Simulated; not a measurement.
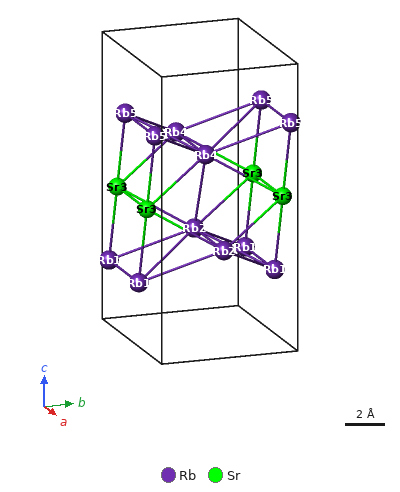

Fig. 1: The input geometry (ball-and-stick view of the 2 × 1 repeat of the cell, with the vacuum cut short, seen slightly off an axis; atoms are numbered from 1 in the order of the input). An atom can appear more than once, as a periodic image. Near neighbours in the periodic cell (some may lie outside the picture): Rb has 6 Rb at 4.65 to 5.12 Å and 1 Sr at 4.53 Å; Rb has 7 Rb at 4.65 to 5.12 Å and 2 Sr at 4.64 Å; Sr has 6 Rb at 4.53 to 4.64 Å and 2 Sr at 4.65 Å.

Single-point calculation of Rb4Sr

System: Rb4Sr (slab, 5 atoms in the cell).
Method: DFT, LDA, plane waves, PAW, no spin polarisation.

Figures and captions count atoms from 1; the log counts them from 0 in places.

## The input
```yaml
crystal:
  lattice:
    - [4.6522360635, 0.0, 0.0]
    - [0.0, 7.597069679, 0.0]
    - [0.0, 0.0, 28.7723]
  atoms:
    - { symbol: Rb, position: [0.2279366484, 0.0, 0.3487863367] }
    - { symbol: Rb, position: [0.8085966985, 0.5, 0.4220403115] }
    - { symbol: Sr, position: [0.5000000728, 0.0, 0.5000013134] }
    - { symbol: Rb, position: [0.1914057248, 0.5, 0.5779594434] }
    - { symbol: Rb, position: [0.7720608554, 0.0, 0.6512125951] }
kpoints:
  mp_grid: { grid: [9, 6, 1] }
scf:
  occupations: { method: fermi_dirac, width: 0.1 }
  mixing: { preconditioner: none }
hamiltonian:
  xc: lda
  pseudopotentials: { kind: paw }
output:
  forces: true
  stress: true
  eigenvalues: true
  write_density: true
  write_potential: true
  elf: true
  volumetric_format: npy
efield:
  axis: 3
  amplitude: 0
  dipole_correction: true
accuracy: low
```

Hardware: 2 threads of Intel Xeon (Granite Rapids), 32 GiB of memory available, shared host.

Run as:
```bash
dft run input.yaml --threads 2 --pin off --max-ram 4096MiB --backend cpu --events-out ev --progress --plain --runs-dir out
```

## The program's output
```
Engine: dft, x86_64-unknown-linux-gnu
Pseudopotentials: kind: paw
Pseudopotential: Rb, paw, valence charge 9, recommended cutoff 420 eV (normal), Rb.paw
Pseudopotential: Sr, paw, valence charge 10, recommended cutoff 420 eV (normal), Sr.paw
Functional definition: SPW92
  exchange = slater_x
  correlation = pw_c
Crystal: 5 atoms, lattice volume = 1016.910 Å³
Basis set: ecut = 420 eV, 19887 PW (Γ)
Bands: 28, of which v1, the nominal top of the filled ones, is band 23 counted from 1 (22 counted from 0)
Symmetry: 2 space group operations
k-points: 20 of 54 (time reversal used)
Non-local potential: Rb, projectors of the file, l = 0: 3, l = 1: 2, l = 2: 2
Non-local potential: Sr, projectors of the file, l = 0: 3, l = 1: 2, l = 2: 2
PAW form: soft (Blöchl's): semilocal exchange-correlation on the pseudo side does not see the compensation charge
PAW frozen core: Rb, regenerated for the run's functional, and the local potential with it (the file was generated under x = pbe(κ = 0.804, μ = 0.2195149727645171), c = pbe(β = 0.06672455060314922))
PAW frozen core: Sr, regenerated for the run's functional, and the local potential with it (the file was generated under x = pbe(κ = 0.804, μ = 0.2195149727645171), c = pbe(β = 0.06672455060314922))
PAW one-centre angular grid: Rb, 110 points (default); XC on 64 Gauss nodes
PAW one-centre angular grid: Sr, 110 points (default); XC on 64 Gauss nodes
Initial density: superposition of atomic densities (neutral atoms: chi_scale 0, normalization atom), corrected by the library's trained network
Initial wavefunctions: pseudopotential atomic-orbital guess
Functional: x = slater, c = lda
SCF iter   1: F=—  HF=-16126.402086 eV  |F-HF|=—  |Δ(HF+E_count)|=         —  Δρ=1.91e-3  dr2=1.02e-1  ethr=1.77e-3  p=0.000 e·Å  D=2.36e-7 V/Å  ΔV_dip=-0.00 eV  dr2_dipole=4.51e-10  V_vac-E_F(+/−)=2.37/2.37 eV  ⟨swp⟩=15.3  Hψ=4062  notcnv=0
efield: sawtooth ramp at fractional position 0.9500 (placed from the atoms, in the widest stretch of the axis that holds none; the zero of the levels goes with the place), width 0.1000; the density the first Hamiltonian is built on has a dipole p = 0.000 e·Å; the dipole correction subtracts the counter field D = 2.36e-7 V/Å, which shifts the + side's vacuum level by -0.00 eV against the − side's; the planar-averaged density in the ramp window peaks in size at 7.4e-7 e/Å³
SCF iter   2: F=—  HF=-16126.471689 eV  |F-HF|=—  |Δ(HF+E_count)|=   6.96e-2  Δρ=1.58e-3  dr2=7.19e-1  ethr=2.23e-4  p=-0.000 e·Å  D=-6.10e-6 V/Å  ΔV_dip=0.00 eV  dr2_dipole=2.57e-8  V_vac-E_F(+/−)=2.76/2.76 eV  ⟨swp⟩=3.4  Hψ=1153  notcnv=0  κ⁻¹=1.0e0(r=1)
SCF iter   3: F=—  HF=-16126.393503 eV  |F-HF|=—  |Δ(HF+E_count)|=   7.82e-2  Δρ=6.95e-4  dr2=6.02e-3  ethr=2.23e-4  p=0.000 e·Å  D=6.04e-6 V/Å  ΔV_dip=-0.00 eV  dr2_dipole=1.17e-7  V_vac-E_F(+/−)=2.40/2.40 eV  ⟨swp⟩=4.2  Hψ=1181  notcnv=0  κ⁻¹=4.2e-3(r=2)
SCF iter   4: F=—  HF=-16126.394009 eV  |F-HF|=—  |Δ(HF+E_count)|=   5.06e-4  Δρ=2.64e-4  dr2=8.34e-4  ethr=1.31e-5  p=-0.001 e·Å  D=-1.08e-4 V/Å  ΔV_dip=0.00 eV  dr2_dipole=2.20e-5  V_vac-E_F(+/−)=2.38/2.37 eV  ⟨swp⟩=1.8  Hψ=674  notcnv=0  κ⁻¹=1.1e-3(r=3)
SCF iter   5: F=—  HF=-16126.394691 eV  |F-HF|=—  |Δ(HF+E_count)|=   6.82e-4  Δρ=1.07e-4  dr2=8.05e-3  ethr=1.81e-6  p=0.009 e·Å  D=1.55e-3 V/Å  ΔV_dip=-0.04 eV  dr2_dipole=4.56e-3  V_vac-E_F(+/−)=2.34/2.38 eV  ⟨swp⟩=2.4  Hψ=701  notcnv=0  κ⁻¹=1.0e-3(r=4)
SCF iter   6: F=—  HF=-16126.394239 eV  |F-HF|=—  |Δ(HF+E_count)|=   4.52e-4  Δρ=4.77e-5  dr2=2.42e-4  ethr=1.81e-6  p=-0.001 e·Å  D=-2.50e-4 V/Å  ΔV_dip=0.01 eV  dr2_dipole=1.18e-4  V_vac-E_F(+/−)=2.36/2.36 eV  ⟨swp⟩=1.8  Hψ=681  notcnv=0  κ⁻¹=4.4e-5(r=5)
SCF iter   7: F=—  HF=-16126.394241 eV  |F-HF|=—  |Δ(HF+E_count)|=   1.59e-6  Δρ=1.08e-5  dr2=3.04e-6  ethr=5.27e-7  p=0.000 e·Å  D=1.02e-5 V/Å  ΔV_dip=-0.00 eV  dr2_dipole=6.30e-10  V_vac-E_F(+/−)=2.36/2.36 eV  ⟨swp⟩=1.6  Hψ=594  notcnv=0  κ⁻¹=8.9e-6(r=6)
SCF iter   8: F=—  HF=-16126.394230 eV  |F-HF|=—  |Δ(HF+E_count)|=   1.11e-5  Δρ=5.31e-6  dr2=4.90e-7  ethr=6.61e-9  p=-0.000 e·Å  D=-8.88e-6 V/Å  ΔV_dip=0.00 eV  dr2_dipole=1.51e-8  V_vac-E_F(+/−)=2.36/2.36 eV  ⟨swp⟩=3.0  Hψ=1016  notcnv=0  κ⁻¹=3.2e-7(r=7)
SCF iter   9: F=—  HF=-16126.394230 eV  |F-HF|=—  |Δ(HF+E_count)|=   2.28e-7  Δρ=2.17e-6  dr2=1.65e-7  ethr=2.17e-10  p=0.000 e·Å  D=1.34e-5 V/Å  ΔV_dip=-0.00 eV  dr2_dipole=1.38e-8  V_vac-E_F(+/−)=2.36/2.36 eV  ⟨swp⟩=12.8  Hψ=5251  notcnv=0  κ⁻¹=2.5e-7(r=8)
SCF iter  10: F=-16126.394230 eV  HF=-16126.394230 eV  |F-HF|=1.88e-8  |Δ(HF+E_count)|=   9.36e-9  Δρ=8.44e-7  dr2=2.40e-8  ethr=2.17e-10  p=-0.000 e·Å  D=-2.02e-6 V/Å  ΔV_dip=0.00 eV  dr2_dipole=8.31e-10  V_vac-E_F(+/−)=2.36/2.36 eV  ⟨swp⟩=11.7  Hψ=4309  notcnv=0
SCF 1 converged in 10 iterations: F = -16126.394230 eV  dr2 = 2.40e-8
  greatest PAW one-centre occupation: 0.988 electrons in one spin orbital (limit 2), on the Sr atom at site 2 (counted from 0), in its partial waves of l = 0
```

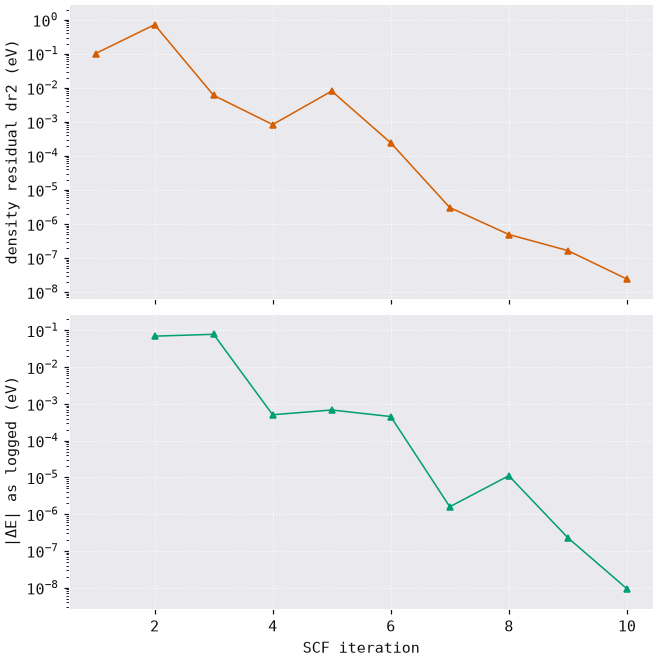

Fig. 2: Convergence of the self-consistent field: density residual dr2 and size of the energy change against the SCF iteration. The residual falls unevenly and jumps up by a factor of two or more 2 times on the way down.

```
WARN: The output density's exchange-correlation potential varies sharply where the density is thin. Do not read a vacuum level from v_tot or v_xc, or from such a field of the output density. On a cell that repeats whose density bears no net charge and no dipole along the vacuum's axis use v_es (v_loc + v_h of the components); under efield.dipole_correction with no amplitude use v_es + v_field, which holds any external_charges[].barrier, or the levels of the report's work_function block, which leave it out; under a non-zero efield.amplitude the vacuum is tilted and has no level; on a cell that repeats and bears such a dipole with no correction it is tilted too, and efield.dipole_correction with no amplitude gives each side of its ramp a level where efield: is served; in a cell that repeats whose density bears a net charge (total_charge, or a fill off its count) it is curved and has none; of a slab under crystal.periodic whose density bears no net charge use v_es, which has a level on each side, short of where the two are joined; of another it falls or rises all the way out and has none; of a slab beside external_charges read slab_vacuum_level instead, which it has where they leave it neutral. The grid or the basis barely resolves most such structure, and the values can differ between equally converged runs; as a rule a tighter scf.convergence.dr2_threshold does not remove it. Where the density itself ripples (under the LDA too) a higher basis.ecutwfc lessens it. The files hold the spikes' plane waves up to the density's cutoff. Files: v_tot_of_output_density and the like, and their columns of v_z.tsv (output.write_potential); v_xc_of_output_density and the like, and their columns of v_comp_z.tsv (output.write_potential_components). Measured: with its Gaussian average of σ = 0.25 Å subtracted twice, the exchange-correlation potential is over 0.1 eV at 6 of the grid points where the equally averaged density (valence and model cores) is under 1e-3 e/Å³, and 0.110 eV at the most among them, at an averaged density of 3.6e-6 e/Å³. The input density's (outcome.potential() and, of a run that writes arrays, v_tot and v_xc) is over 0.1 eV, so measured, at 6 points of its own thin density, 0.110 eV at the most. See output.write_potential in the manual, Limitations
SCF converged after 10 iterations
Stability not checked: this state was not tested for a lower state beside it, because the mixer in use, unlike msr1, does not test its closes by its own steps (another_mixer; see scf.mixing.algorithm and scf.lower_state_search)
Free energy (F): -16126.394230 eV
Harris-Foulkes:  -16126.394230 eV  (|F-HF|=1.88e-8)
Internal energy: -16126.227685 eV  (E = F + TS)
E sigma→0 (E₀):  -16126.310957 eV
Entropy (-TS):   -0.166545 eV (-33.309 meV/atom)
Fermi energy:    -0.471213 eV
Dipole field:    D = -0.000019 V/Å  (p = -0.000108 e·Å, saw-weighted, corrected)
Work function:   Φ+ = 2.3593 eV   Φ− = 2.3587 eV
Levels:          The Fermi level and band energies are counted from a zero that moves with the ramp; work functions are not
--- Per-component energies (eV) ---
  E_band       = -758.192635
  E_kinetic    = 1002.622116
  E_local      = -13894.716385  (includes V_loc(G=0)·N_el)
  E_nonlocal   = 919.429301
  E_hartree    = 6055.393181
  E_xc         = -676.938581
  E_vxc        = -693.102699  (∫ρ·V_xc dr)
  E_paw        = -12691.823114  (= ΣΔE_a)
  E_vpaw       = -203.223096  (= ΣTr[D̂ρ^β])
  E_aug_tail   = -0.000008  (compensation charges beyond the density's cutoff)
  E_efield     = 0.000000  (sawtooth field / dipole correction)
  E_vefield    = 0.000000  (∫n·V_field dr)
  E_ewald      = 3158.426632
  E_core_change = 1.379172  (= ΣΔE_core)
  E_smearing   = -0.166545  (= −TS)
  E_closure    = 0.000000  (closes the sum)
  Σ components = -16126.394230   (vs F -16126.394230, Δ=0.00e0)
--- Forces (eV/Å), atoms counted from 1 ---
  atom   1  Rb    -0.01500664    -0.00000000     0.07135463
  atom   2  Rb     0.02495475    -0.00000000     0.07659698
  atom   3  Sr    -0.00000200     0.00000000    -0.00001000
  atom   4  Rb    -0.02496217     0.00000000    -0.07658897
  atom   5  Rb     0.01501618     0.00000000    -0.07134269
  max |Σ_I F_I| component: 9.94e-6 eV/Å
--- Stress (GPa, compression-positive) ---
       -0.266694      -0.000000       0.002937
       -0.000000      -0.201570       0.000000
        0.002937       0.000000      -0.152010
  P = ⅓ Tr σ = -0.2068 GPa (-2.068 kbar)
--- Band table (eV; the first three rows and the last of 20) ---
  k-point 0: bands = ["-37.8601", "-29.4521", "-29.4521", "-29.1628", "-29.1613", "-19.8375", "-19.8301", "-19.7786", "-13.5475", "-13.5474", "-13.5401", "-13.5396", "-13.4668", "-13.4668", "-13.2825", "-13.2400", "-13.2346", "-13.2293", "-13.2022", "-13.1956", "-2.8064", "-1.7964", "-1.0412", "-0.3645", "0.0116", "0.1779", "0.4721", "0.5347"]
  k-point 1: bands = ["-37.8601", "-29.4521", "-29.4521", "-29.1628", "-29.1613", "-19.8375", "-19.8301", "-19.7786", "-13.5472", "-13.5470", "-13.5404", "-13.5399", "-13.4668", "-13.4668", "-13.2819", "-13.2397", "-13.2356", "-13.2299", "-13.2022", "-13.1957", "-2.7265", "-1.7166", "-1.0225", "-0.7258", "-0.0822", "0.1639", "0.4401", "0.5435"]
  k-point 2: bands = ["-37.8601", "-29.4521", "-29.4521", "-29.1628", "-29.1613", "-19.8375", "-19.8302", "-19.7786", "-13.5463", "-13.5461", "-13.5413", "-13.5407", "-13.4667", "-13.4667", "-13.2806", "-13.2387", "-13.2374", "-13.2311", "-13.2023", "-13.1958", "-2.5102", "-1.4868", "-1.3389", "-0.8426", "-0.5738", "0.2679", "0.3471", "0.7031"]
  k-point 19: bands = ["-37.8588", "-29.4481", "-29.4481", "-29.1585", "-29.1576", "-19.8341", "-19.8269", "-19.8157", "-13.5779", "-13.5779", "-13.5347", "-13.5345", "-13.5284", "-13.5280", "-13.3111", "-13.3083", "-13.2588", "-13.2336", "-13.2239", "-13.2213", "-0.9972", "-0.4286", "-0.2254", "-0.0116", "0.1461", "0.3896", "0.4791", "0.8282"]
```

## Summary

```json
{"quantity": "outcome", "value": "converged"}
{"quantity": "electrons treated", "value": "46"}
{"quantity": "free energy", "value": "−16126.3942 eV"}
{"quantity": "Fermi energy", "value": "−0.471 eV"}
{"quantity": "largest force (length of the vector)", "value": "0.081 eV/Å"}
{"quantity": "wall time", "value": "20 s (CPU time 39 s)"}
{"quantity": "peak memory", "value": "1.1 GiB"}
```

## Remarks

Settings chosen away from the usual ones: scf.mixing.preconditioner = "none", accuracy = "low". These settings are looser than, or depart from, a standard set-up, so the numbers are not reference values for this system. Warnings of the run: the exchange-correlation potential is rough where the density is thin. The input asks for low accuracy.
